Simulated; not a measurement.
## How fast states decay through NaCuCN2

Aim: relax a made-up compound, NaCuCN2, and see how good a tunnel barrier it would be. It is built by putting Cu for part of the Na in the Na2CN2 structure of space group C2/m, with the volume rescaled by atomic radii. The parent structure comes from the Materials Project.

Main program and level: unnamed code; LDA DFT, plane waves, PAW files, in the first sound run; inputs show where later runs differ.

The structure was built from a prototype and need not be the compound's stable phase.

### 1. Set-up

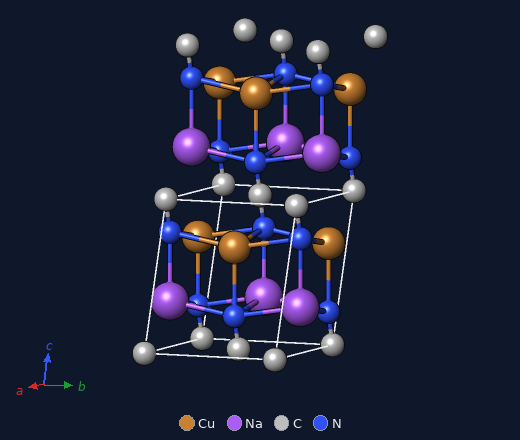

The cell as given, slightly off an axis (copper orange, sodium purple, carbon light grey, nitrogen blue). 1×1×2 cells are drawn. This picture shows the conventional cell, with its axes. Bonds to atoms that aren't drawn are left out. Some periodic images of atoms are drawn too.

### 2. Cell and atoms at rest

The substituted atoms don't fit the parent's cell, so cell and atoms relax together. A small smearing keeps the run stable in case the gap closes on the way.

Input file input.yaml:

```yaml
crystal:
  lattice:
    - [2.3856579755, -2.3658532, 0.0]
    - [2.3856579755, 2.3658532, 0.0]
    - [-1.7819251638, 0.0, 4.9664482242]
  atoms:
    - { symbol: Cu, position: [0.32494697, 0.32494697, 0.69127782] }
    - { symbol: Na, position: [0.67505303, 0.67505303, 0.30872218] }
    - { symbol: C, position: [0.0, 0.0, 0.0] }
    - { symbol: "N", position: [0.15621092, 0.15621092, 0.22862733] }
    - { symbol: "N", position: [0.84378908, 0.84378908, 0.77137267] }
kpoints:
  mp_grid: { grid: [6, 6, 4] }
scf:
  occupations: { method: gaussian, width: 0.03 }
hamiltonian:
  xc: lda
output:
  forces: true
  stress: true
relax:
  f_tol: 0.02
  max_steps: 60
  cell: {}
```

Started as:

```sh
$ dft run input.yaml --threads 2 --pin off --max-ram 4096MiB --backend cpu --events-out ev --progress --plain --runs-dir out
```

Numbers of over 12 decimals in the logs are rounded to 6 here.

Output:

```text
Engine: dft, aarch64-unknown-linux-gnu
Pseudopotentials: kind: paw
Pseudopotential: Cu, paw, valence charge 19, recommended cutoff 420 eV (normal), Cu.paw
Pseudopotential: Na, paw, valence charge 9, recommended cutoff 420 eV (normal), Na.paw
Pseudopotential: C, paw, valence charge 4, recommended cutoff 420 eV (normal), C.paw
Pseudopotential: N, paw, valence charge 5, recommended cutoff 420 eV (normal), N.paw
Functional definition: SPW92
  exchange = slater_x
  correlation = pw_c
Crystal: 5 atoms, lattice volume = 56.062 Å³
Basis set: ecut = 420 eV, 1101 PW (Γ)
Bands: 26, of which v1, the nominal top of the filled ones, is band 21 counted from 1 (20 counted from 0)
Symmetry: 2 space group operations
Space group: Cm (ITA 8), of the structure as read, at distance tolerance 3.8e-5 Å
k-points: 47 of 144 (time reversal used)
Non-local potential: Cu, projectors of the file, l = 0: 3, l = 1: 2, l = 2: 3, l = 3: 1
Non-local potential: Na, projectors of the file, l = 0: 3, l = 1: 2, l = 2: 1
Non-local potential: C, projectors of the file, l = 0: 2, l = 1: 2, l = 2: 1
Non-local potential: N, projectors of the file, l = 0: 2, l = 1: 2, l = 2: 1
PAW form: soft (Blöchl's): semilocal exchange-correlation on the pseudo side does not see the compensation charge
PAW frozen core: Cu, regenerated for the run's functional, and the local potential with it (the file was generated under x = pbe(κ = 0.804, μ = 0.219515), c = pbe(β = 0.066725))
PAW frozen core: Na, regenerated for the run's functional, and the local potential with it (the file was generated under x = pbe(κ = 0.804, μ = 0.219515), c = pbe(β = 0.066725))
PAW frozen core: C, regenerated for the run's functional, and the local potential with it (the file was generated under x = pbe(κ = 0.804, μ = 0.219515), c = pbe(β = 0.066725))
PAW frozen core: N, regenerated for the run's functional, and the local potential with it (the file was generated under x = pbe(κ = 0.804, μ = 0.219515), c = pbe(β = 0.066725))
PAW one-centre angular grid: Cu, 590 points (default); XC on 64 Gauss nodes
PAW one-centre angular grid: Na, 110 points (default); XC on 64 Gauss nodes
PAW one-centre angular grid: C, 110 points (default); XC on 64 Gauss nodes
PAW one-centre angular grid: N, 110 points (default); XC on 64 Gauss nodes
Initial density: superposition of atomic densities (neutral atoms: chi_scale 0, normalization atom), corrected by the library's trained network
Initial wavefunctions: pseudopotential atomic-orbital guess
Functional: x = slater, c = lda
SCF iter   1: F=—  HF=-9012.141142 eV  |F-HF|=—  |Δ(HF+E_count)|=         —  Δρ=1.47e-2  dr2=1.08e-1  ethr=1.77e-3  ⟨swp⟩=6.0  Hψ=5179  notcnv=0
preconditioner: auto → none  [insulator: Δε(μ)=0.511 eV  Ē_g=14.134 eV  σ=0.030 eV  W_gap=1.00  n_scr=16 (ndim 8)  ℏωp=28.1 eV  f_vac=0.012  D(μ)=0.00/eV (n_scr^D=0)  ε∞_Penn≈4.9]
SCF iter   2: F=—  HF=-9012.123975 eV  |F-HF|=—  |Δ(HF+E_count)|=   1.72e-2  Δρ=1.15e-2  dr2=7.38e-2  ethr=2.57e-4  ⟨swp⟩=2.3  Hψ=2453  notcnv=0  defer=47
SCF iter   3: F=—  HF=-9012.108419 eV  |F-HF|=—  |Δ(HF+E_count)|=   1.56e-2  Δρ=5.20e-3  dr2=1.01e-2  ethr=1.76e-4  ⟨swp⟩=2.0  Hψ=1928  notcnv=0  defer=47
SCF iter   4: F=—  HF=-9012.106331 eV  |F-HF|=—  |Δ(HF+E_count)|=   2.09e-3  Δρ=1.70e-3  dr2=6.49e-4  ethr=2.40e-5  ⟨swp⟩=2.0  Hψ=1923  notcnv=0  defer=47
SCF iter   5: F=—  HF=-9012.106133 eV  |F-HF|=—  |Δ(HF+E_count)|=   1.98e-4  Δρ=4.32e-4  dr2=5.23e-5  ethr=1.54e-6  ⟨swp⟩=2.1  Hψ=1895  notcnv=0  defer=47
SCF iter   6: F=—  HF=-9012.106123 eV  |F-HF|=—  |Δ(HF+E_count)|=   1.01e-5  Δρ=3.32e-5  dr2=3.31e-7  ethr=1.25e-7  ⟨swp⟩=2.0  Hψ=1427  notcnv=0  defer=47
SCF iter   7: F=-9012.106122 eV  HF=-9012.106122 eV  |F-HF|=4.86e-8  |Δ(HF+E_count)|=   1.17e-7  Δρ=1.54e-5  dr2=6.43e-8  ethr=2.38e-10  ⟨swp⟩=5.0  Hψ=4826  notcnv=0
SCF 1 converged in 7 iterations: F = -9012.106122 eV  dr2 = 6.43e-8
  greatest PAW one-centre occupation: 1.000 electrons in one spin orbital (limit 2), on the Cu atom at site 0 (counted from 0), in its partial waves of l = 1
relax step   1: F+E_penalty+E_count = -9012.10612244 eV  Δ(F+E_penalty+E_count) = +0.000e0 eV  max|allowed force component| = 5.848e0 eV/Å  Δτ_max = 0.0000 Å  P = +4.450 GPa  Ω = 56.062 Å³  (7 SCF iters, dr2 threshold 1.00e-7 eV, accepted)
Crystal: 5 atoms, lattice volume = 53.538 Å³
Basis set: ecut = 420 eV, 1069 PW (Γ)
Initial density: handed on by an earlier stage of this run
Initial wavefunctions: those handed on with the density
iter 1 solved again at ethr=3.38e-4 eV; its pass at ethr=3.10e-3 eV (dr2=1.42e-1 eV) is discarded
SCF iter   1: F=—  HF=-9012.605982 eV  |F-HF|=—  |Δ(HF+E_count)|=         —  Δρ=1.59e-2  dr2=1.50e-1  ethr=3.38e-4  ⟨swp⟩=1.0  Hψ=6524  notcnv=0
preconditioner: auto → none  [insulator: Δε(μ)=0.776 eV  Ē_g=14.210 eV  σ=0.030 eV  W_gap=1.00  n_scr=16 (ndim 8)  ℏωp=28.7 eV  f_vac=0.008  D(μ)=0.00/eV (n_scr^D=0)  ε∞_Penn≈5.1]
SCF iter   2: F=—  HF=-9012.565300 eV  |F-HF|=—  |Δ(HF+E_count)|=   4.07e-2  Δρ=5.87e-3  dr2=8.48e-3  ethr=3.38e-4  ⟨swp⟩=2.0  Hψ=1960  notcnv=0
SCF iter   3: F=—  HF=-9012.563404 eV  |F-HF|=—  |Δ(HF+E_count)|=   1.90e-3  Δρ=2.68e-3  dr2=1.56e-3  ethr=2.02e-5  ⟨swp⟩=2.0  Hψ=2065  notcnv=0
SCF iter   4: F=—  HF=-9012.563185 eV  |F-HF|=—  |Δ(HF+E_count)|=   2.19e-4  Δρ=7.64e-4  dr2=1.21e-4  ethr=3.71e-6  ⟨swp⟩=2.6  Hψ=2267  notcnv=0
SCF iter   5: F=—  HF=-9012.563170 eV  |F-HF|=—  |Δ(HF+E_count)|=   1.57e-5  Δρ=1.78e-4  dr2=4.62e-6  ethr=2.88e-7  ⟨swp⟩=2.3  Hψ=2139  notcnv=0
SCF iter   6: F=-9012.563171 eV  HF=-9012.563171 eV  |F-HF|=6.06e-8  |Δ(HF+E_count)|=   1.44e-6  Δρ=2.87e-5  dr2=1.05e-7  ethr=1.19e-9  ⟨swp⟩=5.0  Hψ=4849  notcnv=0
SCF 2 converged in 6 iterations: F = -9012.563171 eV  dr2 = 1.05e-7
relax step   2: F+E_penalty+E_count = -9012.56317126 eV  Δ(F+E_penalty+E_count) = -4.570e-1 eV  max|allowed force component| = 9.895e-1 eV/Å  Δτ_max = 0.0967 Å  P = -1.896 GPa  Ω = 53.538 Å³  energy of the carried Pulay correction = +9.588e-3 eV  (6 SCF iters, dr2 threshold 5.00e-7 eV, accepted)
Crystal: 5 atoms, lattice volume = 51.001 Å³
Basis set: ecut = 420 eV, 1011 PW (Γ)
iter 1 solved again at ethr=2.51e-4 eV; its pass at ethr=3.10e-3 eV (dr2=1.06e-1 eV) is discarded
SCF iter   1: F=—  HF=-9012.715317 eV  |F-HF|=—  |Δ(HF+E_count)|=         —  Δρ=1.56e-2  dr2=1.10e-1  ethr=2.51e-4  ⟨swp⟩=1.1  Hψ=6359  notcnv=0
preconditioner: auto → none  [insulator: Δε(μ)=0.915 eV  Ē_g=14.449 eV  σ=0.030 eV  W_gap=1.00  n_scr=12 (ndim 8)  ℏωp=29.4 eV  f_vac=0.010  D(μ)=0.00/eV (n_scr^D=0)  ε∞_Penn≈5.1]
[...]
relax step  32: F+E_penalty+E_count = -9013.19887814 eV  Δ(F+E_penalty+E_count) = -2.610e-4 eV  max|allowed force component| = 1.439e-2 eV/Å  Δτ_max = 0.0050 Å  P = +0.006 GPa  Ω = 73.935 Å³  energy of the carried Pulay correction = -3.634e-2 eV  (6 SCF iters, dr2 threshold 1.56e-7 eV, accepted)
relax step  33: F+E_penalty+E_count = -9013.25463374 eV  Δ(F+E_penalty+E_count) = -5.576e-2 eV  max|allowed force component| = 1.307e-2 eV/Å  Δτ_max = 0.0000 Å  P = +0.328 GPa  Ω = 73.935 Å³  stress off target by 1.23e0 GPa  SCF on the basis re-selected at this cell (its energy is not comparable with the rows above)  (10 SCF iters)
relax step  34: F+E_penalty+E_count = -9013.25758237 eV  Δ(F+E_penalty+E_count) = -2.949e-3 eV  max|allowed force component| = 6.888e-2 eV/Å  Δτ_max = 0.0516 Å  P = -0.072 GPa  Ω = 75.167 Å³  energy of the carried Pulay correction = -4.064e-3 eV  (8 SCF iters, dr2 threshold 5.00e-7 eV, accepted)
relax step  35: F+E_penalty+E_count = -9013.25722677 eV  Δ(F+E_penalty+E_count) = +3.556e-4 eV  max|allowed force component| = 3.246e-2 eV/Å  Δτ_max = 0.0592 Å  P = -0.108 GPa  Ω = 76.145 Å³  energy of the carried Pulay correction = -7.729e-3 eV  (8 SCF iters, dr2 threshold 5.00e-7 eV, accepted)
relax step  36: F+E_penalty+E_count = -9013.25727595 eV  Δ(F+E_penalty+E_count) = -4.919e-5 eV  max|allowed force component| = 2.442e-2 eV/Å  Δτ_max = 0.0109 Å  P = -0.065 GPa  Ω = 76.238 Å³  energy of the carried Pulay correction = -8.199e-3 eV  (7 SCF iters, dr2 threshold 1.34e-7 eV, accepted)
relax step  37: F+E_penalty+E_count = -9013.25782099 eV  Δ(F+E_penalty+E_count) = -5.450e-4 eV  max|allowed force component| = 1.292e-2 eV/Å  Δτ_max = 0.0235 Å  P = +0.003 GPa  Ω = 76.109 Å³  energy of the carried Pulay correction = -7.819e-3 eV  (8 SCF iters, dr2 threshold 6.55e-8 eV, accepted)
relax step  38: F+E_penalty+E_count = -9013.26753263 eV  Δ(F+E_penalty+E_count) = -9.712e-3 eV  max|allowed force component| = 1.146e-2 eV/Å  Δτ_max = 0.0000 Å  P = +0.047 GPa  Ω = 76.109 Å³  stress off target by 2.42e-1 GPa  SCF on the basis re-selected at this cell (its energy is not comparable with the rows above)  (8 SCF iters)
relax step  39: F+E_penalty+E_count = -9013.26710157 eV  Δ(F+E_penalty+E_count) = +4.311e-4 eV  max|allowed force component| = 2.063e-2 eV/Å  Δτ_max = 0.0067 Å  P = +0.032 GPa  Ω = 76.364 Å³  energy of the carried Pulay correction = -9.589e-4 eV  (7 SCF iters, dr2 threshold 1.46e-7 eV, accepted)
relax step  40: F+E_penalty+E_count = -9013.26678696 eV  Δ(F+E_penalty+E_count) = +3.146e-4 eV  max|allowed force component| = 6.904e-2 eV/Å  Δτ_max = 0.0044 Å  P = -0.118 GPa  Ω = 76.450 Å³  energy of the carried Pulay correction = -1.225e-3 eV  (7 SCF iters, dr2 threshold 2.66e-8 eV, rejected (line search))
relax step  41: F+E_penalty+E_count = -9013.26704437 eV  Δ(F+E_penalty+E_count) = +5.721e-5 eV  max|allowed force component| = 4.848e-3 eV/Å  Δτ_max = 0.0020 Å  P = +0.017 GPa  Ω = 76.389 Å³  energy of the carried Pulay correction = -1.052e-3 eV  (9 SCF iters, accepted)
relax step  42: F+E_penalty+E_count = -9013.26830244 eV  Δ(F+E_penalty+E_count) = -1.258e-3 eV  max|allowed force component| = 4.898e-3 eV/Å  Δτ_max = 0.0000 Å  P = +0.022 GPa  Ω = 76.389 Å³  stress off target by 6.68e-2 GPa  SCF on the basis re-selected at this cell (its energy is not comparable with the rows above)  (7 SCF iters)
relax step  43: F+E_penalty+E_count = -9013.26810079 eV  Δ(F+E_penalty+E_count) = +2.017e-4 eV  max|allowed force component| = 4.462e-3 eV/Å  Δτ_max = 0.0028 Å  P = +0.002 GPa  Ω = 76.453 Å³  energy of the carried Pulay correction = -2.507e-4 eV  (7 SCF iters, dr2 threshold 1.12e-8 eV, accepted)
iter 1 solved again at ethr=8.15e-8 eV; its pass at ethr=3.10e-3 eV (dr2=3.42e-5 eV) is discarded
SCF iter   1: F=—  HF=-9013.268332 eV  |F-HF|=—  |Δ(HF+E_count)|=         —  Δρ=6.57e-5  dr2=8.31e-8  ethr=8.15e-8  ⟨swp⟩=3.9  Hψ=8809  notcnv=0
preconditioner: auto → Resta (q_TF=auto, 2.469 Å⁻¹)  ε∞=3.9  [insulator: Δε(μ)=2.178 eV  Ē_g=14.202 eV  σ=0.030 eV  W_gap=1.00  n_scr=20 (ndim 8)  ℏωp=24.0 eV  f_vac=0.187  D(μ)=0.00/eV (n_scr^D=0)  ε∞_Penn≈3.9]
SCF iter   2: F=—  HF=-9013.268336 eV  |F-HF|=—  |Δ(HF+E_count)|=   4.09e-6  Δρ=3.32e-5  dr2=2.13e-8  ethr=1.98e-10  ⟨swp⟩=2.5  Hψ=1868  notcnv=0
SCF iter   3: F=—  HF=-9013.268337 eV  |F-HF|=—  |Δ(HF+E_count)|=   1.41e-6  Δρ=4.13e-6  dr2=7.37e-9  ethr=5.07e-11  ⟨swp⟩=2.4  Hψ=1695  notcnv=0
SCF iter   4: F=—  HF=-9013.268337 eV  |F-HF|=—  |Δ(HF+E_count)|=   1.39e-9  Δρ=1.41e-6  dr2=9.49e-10  ethr=1.76e-11  ⟨swp⟩=2.3  Hψ=1911  notcnv=0
SCF iter   5: F=—  HF=-9013.268337 eV  |F-HF|=—  |Δ(HF+E_count)|=  6.00e-11  Δρ=2.51e-7  dr2=7.02e-11  ethr=2.26e-12  ⟨swp⟩=2.0  Hψ=1575  notcnv=0
SCF iter   6: F=-9013.268337 eV  HF=-9013.268337 eV  |F-HF|=0.00e0  |Δ(HF+E_count)|=  3.46e-11  Δρ=1.57e-7  dr2=2.34e-11  ethr=1.00e-12  ⟨swp⟩=4.0  Hψ=3971  notcnv=0
SCF 44 converged in 6 iterations: F = -9013.268337 eV  dr2 = 2.34e-11
relax step  44: F+E_penalty+E_count = -9013.26833725 eV  Δ(F+E_penalty+E_count) = -2.365e-4 eV  max|allowed force component| = 4.471e-3 eV/Å  Δτ_max = 0.0000 Å  P = +0.003 GPa  Ω = 76.453 Å³  stress off target by 1.93e-2 GPa  SCF on the basis re-selected at this cell (its energy is not comparable with the rows above)  (6 SCF iters)
basis re-selected at this cell: Δ(F+E_penalty+E_count) = -2.365e-4 eV, ΔP = +0.001 GPa vs the last step (what re-selecting the basis moved, of the pressure what is left beyond the Pulay correction that the steps carried, after the strain that the cell walked since its last selection, with what the two solves' SCF thresholds leave and, on support functions, any second-order correction that the steps lacked; it is no m [...]
SCF converged after 6 iterations
Free energy (F): -9013.268337 eV
Harris-Foulkes:  -9013.268337 eV  (|F-HF|=0.00e0)
Internal energy: -9013.268337 eV  (E = F + TS)
E sigma→0 (E₀):  -9013.268337 eV
Fermi energy:    5.246901 eV
--- Per-component energies (eV) ---
  E_band       = -849.547583
  E_kinetic    = 772.453598
  E_local      = -8103.978450  (includes V_loc(G=0)·N_el)
  E_nonlocal   = 638.830450
  E_hartree    = 3379.165872
  E_xc         = -289.478150
  E_vxc        = -370.743574  (∫ρ·V_xc dr)
  E_paw        = -2168.937816  (= ΣΔE_a)
  E_vpaw       = -544.442082  (= ΣTr[D̂ρ^β])
  E_aug_tail   = 0.000436  (compensation charges beyond the density's cutoff)
  E_ewald      = -3242.137748
  E_core_change = 0.813471  (= ΣΔE_core)
  E_smearing   = -0.000000  (= −TS)
  E_closure    = -0.000000  (closes the sum)
  Σ components = -9013.268337   (vs F -9013.268337, Δ=0.00e0)
--- Forces (eV/Å), atoms counted from 1 ---
  atom   1  Cu    -0.00160787     0.00000000    -0.00446946
  atom   2  Na    -0.00023155     0.00000000     0.00004991
  atom   3  C      0.00007898    -0.00000000     0.00011808
  atom   4  N      0.00083048     0.00000000     0.00153735
  atom   5  N      0.00093105    -0.00000000     0.00277079
  max |Σ_I F_I| component: 6.67e-6 eV/Å
--- Stress (GPa, compression-positive) ---
        0.000750       0.000000      -0.011319
        0.000000      -0.003876      -0.000000
       -0.011319      -0.000000       0.012439
  P = ⅓ Tr σ = 0.0031 GPa (0.031 kbar)
--- Relaxed structure (39 steps of the walk, 37 accepted, 5 SCFs on fresh bases) ---
  F+E_penalty+E_count = -9013.26833725 eV   max|allowed force component| = 4.471e-3 eV/Å   (the final SCF, on the basis selected at the relaxed cell)
  cell:  # Å, volume = 76.4528 Å³
    - [2.854537, -2.470590, -0.364921]
    - [2.854537, 2.470590, -0.364921]
    - [-2.891837, 1.82873595395196e-16, 5.790038]
  atoms:
    - { symbol: Cu, position: [0.477498, 0.477498, 0.587057] }
    - { symbol: Na, position: [0.566345, 0.566345, 0.162939] }
    - { symbol: C, position: [-0.014921, -0.014921, 0.081228] }
    - { symbol: N, position: [0.228619, 0.228619, 0.261883] }
    - { symbol: N, position: [0.742459, 0.742459, 0.906893] }
```

Run time: 2.3 min. Hardware: 2 threads of Arm Neoverse V2, shared host; peak memory 0.42 GiB; 4.5 min of CPU time.

The steps of the relaxation (22 of 44):

| step | energy less that of the first step (eV) | largest force component (eV/Å) | pressure (GPa) | volume (Å³) |
| --- | --- | --- | --- | --- |
| 1 | 0.0000 | 5.8483 | 4.45 | 56.06 |
| 3 | -0.5805 | 0.4356 | 0.78 | 51.00 |
| 5 | -0.7180 | 0.3488 | 1.58 | 52.67 |
| 7 | -0.8130 | 0.3776 | -0.61 | 59.03 |
| 9 | -0.8253 | 0.1598 | -0.53 | 61.46 |
| 11 | -0.8331 | 0.1681 | -0.25 | 62.46 |
| 13 | -0.8413 | 0.1561 | 0.06 | 62.68 |
| 15 | -0.8680 | 0.2996 | -0.66 | 64.60 |
| 17 | -0.1000 | 5.5579 | 13.54 | 63.24 |
| 19 | -0.9069 | 0.2883 | -0.07 | 66.58 |
| 21 | -0.9077 | 0.0310 | 0.04 | 66.55 |
| 24 | -0.9076 | 0.0018 | 0.00 | 66.61 |
| 26 | -1.0711 | 0.2210 | 0.19 | 70.50 |
| 28 | -1.0875 | 0.3602 | -0.09 | 73.79 |
| 30 | -1.0921 | 0.1569 | -0.01 | 74.01 |
| 32 | -1.0928 | 0.0144 | 0.01 | 73.93 |
| 34 | -1.1515 | 0.0689 | -0.07 | 75.17 |
| 36 | -1.1512 | 0.0244 | -0.06 | 76.24 |
| 38* | -1.1614 | 0.0115 | 0.05 | 76.11 |
| 40 | -1.1607 | 0.0690 | -0.12 | 76.45 |
| 42* | -1.1622 | 0.0049 | 0.02 | 76.39 |
| 44* | -1.1622 | 0.0045 | 0.00 | 76.45 |

Relaxation steps marked * repeat the geometry before them on a plane-wave basis chosen anew for their cell, so energy and pressure can jump there. Other such steps can lie between the rows shown. Relaxation steps 17, 40 were tried and not accepted.

Forces are held to the 2 operations that the run works with; a distortion that breaks them can't arise in this run.

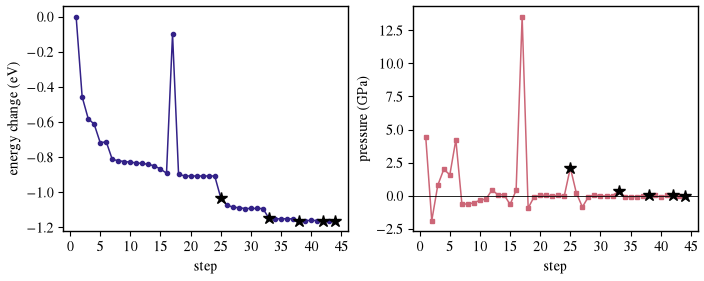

Energy and pressure along the relaxation. Stars mark steps on a basis chosen anew.

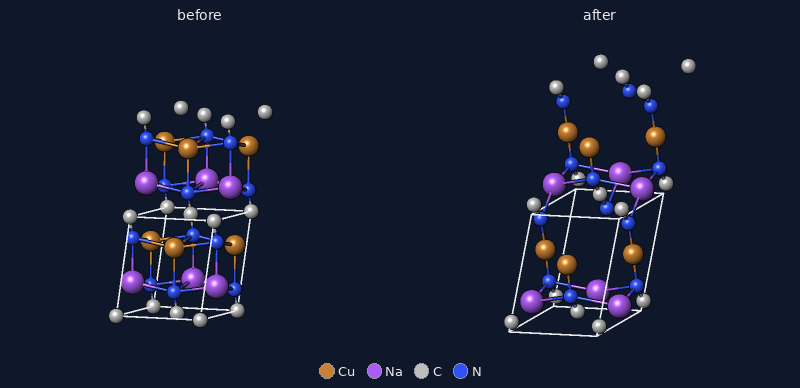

The structure before and after the relaxation, drawn at the same scale. Bonds to atoms that aren't drawn are left out.

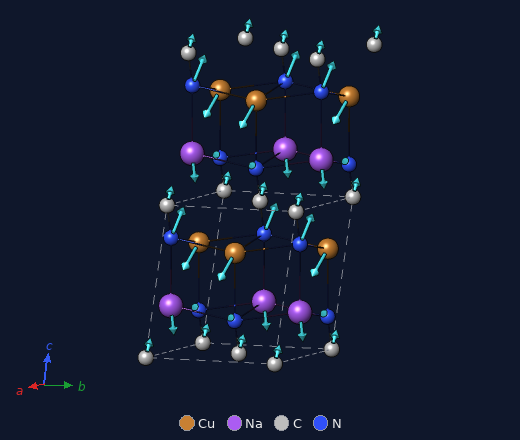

Displacements in the relaxation, scaled, measured against the changing cell; the longest in the cell stands for 1.37 Å. Bonds to atoms that aren't drawn are left out. 1×1×2 conventional cells are drawn. Some periodic images of atoms are drawn too.

| cell as run | before | after | change |
| --- | --- | --- | --- |
| a (Å) | 3.360 | 3.793 | +12.9 % |
| b (Å) | 3.360 | 3.793 | +12.9 % |
| c (Å) | 5.276 | 6.472 | +22.7 % |
| α (°) | 103.87 | 114.98 | +10.7 % |
| β (°) | 103.87 | 114.98 | +10.7 % |
| γ (°) | 89.52 | 81.29 | -9.2 % |
| volume (Å³/atom) | 11.21 | 15.29 | +36.4 % |

The atoms that moved most (Å, as changes of fractional coordinates times the final cell):

| atom | dx | dy | dz | length |
| --- | --- | --- | --- | --- |
| Cu1 | 1.172 | 0.000 | -0.715 | 1.373 |
| N5 | -0.970 | 0.000 | 0.859 | 1.296 |
| Na2 | -0.199 | 0.000 | -0.765 | 0.790 |
| C3 | -0.320 | 0.000 | 0.481 | 0.578 |
| N4 | 0.317 | 0.000 | 0.140 | 0.347 |

The relaxed structure:

```cif
data_structure
_symmetry_space_group_name_H-M 'P 1'
_symmetry_Int_Tables_number 1
_cell_length_a 3.7928
_cell_length_b 3.7928
_cell_length_c 6.4720
_cell_angle_alpha 114.984
_cell_angle_beta 114.984
_cell_angle_gamma 81.293
_cell_volume 76.45
loop_
_atom_site_label
_atom_site_type_symbol
_atom_site_fract_x
_atom_site_fract_y
_atom_site_fract_z
_atom_site_occupancy
Cu1 Cu 0.47750 0.47750 0.58706 1
Na2 Na 0.56634 0.56634 0.16294 1
C3 C 0.98508 0.98508 0.08123 1
N4 N 0.22862 0.22862 0.26188 1
N5 N 0.74246 0.74246 0.90689 1
```

This step gave:

- free energy: -9013.2683 eV
- Fermi energy: 5.247 eV
- pressure: 0.003104 GPa

The largest force component on a free atom ends at 0.0045 eV/Å.

(Continued in part 2 of 2.)

[Logs are printed without paths, hosts, clocks, repeated set-up lines and the standing remarks that a program may print on its own settings, such as how far it seeks lower states.]

[Hosts, paths, dates, database ids (printed as entryN), source tags and the programs' standing remarks are cut or masked in the printed files.]
